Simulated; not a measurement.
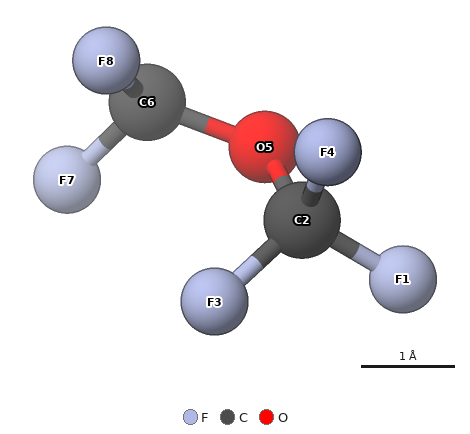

The structure as given in the input (ball-and-stick view, seen at a tilt; atoms are numbered from 1 in the order of the input).

Single-point calculation of C2F5O

- system: C2F5O, multiplicity 2
- method: r2SCAN/def2-SVP, UKS

The geometry was optimised with wB97X-V/def2-SVP.

## The program's output
```
Functional definition: r2SCAN
  name "r2SCAN"
  parameter k0 = 0.174
  parameter k1 = 0.065
  parameter a1 = 4.9479
  exchange = r2scan_x(k0 = k0, k1 = k1, a1 = a1)
  correlation = r2scan_c
1199 factors; their error is unknown
mean field evaluation 1: about -17678.4050 eV, gradient 3.7e1 eV
mean field evaluation 2: about -17673.2829 eV, gradient 5.5e1 eV
mean field evaluation 4: about -17682.4814 eV, gradient 1.3e0 eV
mean field evaluation 8: about -17682.4959 eV, gradient 6.5e-2 eV
mean field evaluation 16: about -17682.4136 eV, gradient 2.1e-4 eV
mean field -17682.41357485 eV, -649.8167133054 hartree, gradient 2.3e-5 eV, S^2 0.752586; 0 other end points of the search recorded, 0 dependent functions left out
reference -17682.41357898 eV, -649.8167134571 hartree; 33, 32 occupied and 79, 80 virtual orbitals, 1199 factors
Total energy: -17682.41357898 eV, -649.8167134571 hartree
```

This output came from the following input.

## Input
```yaml
basis:
  gaussian: {orbitals: def2-SVP}
crystal:
  periodic: [false, false, false]
  atoms:
    - {symbol: F, position_ang: [2.085800, -0.370200, -1.017045]}
    - {symbol: C, position_ang: [0.789898, -0.446252, -0.794922]}
    - {symbol: F, position_ang: [0.136554, 0.262743, -1.711048]}
    - {symbol: F, position_ang: [0.405131, -1.711022, -0.891812]}
    - {symbol: O, position_ang: [0.559485, 0.050989, 0.470621]}
    - {symbol: C, position_ang: [-0.690917, 0.436103, 0.829039]}
    - {symbol: F, position_ang: [-0.976895, 1.679929, 0.496410]}
    - {symbol: F, position_ang: [-1.642935, -0.389401, 0.432678]}
magnetization: {spin_polarized: true, initial_magnetization: 1}
hamiltonian: {xc: r2scan}
```

Launched with:
```bash
dft run input.yaml --threads 8 --pin off --max-ram 17400MiB --events-out events.jsonl --progress --plain --runs-dir runs
```

## Key numbers

| quantity | value |
| --- | --- |
| outcome | converged |
| total energy | −649.816713 hartree |
| basis functions | 112 |
| ⟨S²⟩ | 0.753 |
| SCF solution under orbital rotations | stable |
| hardware | 8 threads of Arm Neoverse V2, 24 GiB of memory available, shared host |
| wall time | 2.1 s (CPU time 14 s) |
| peak memory | 0.25 GiB |
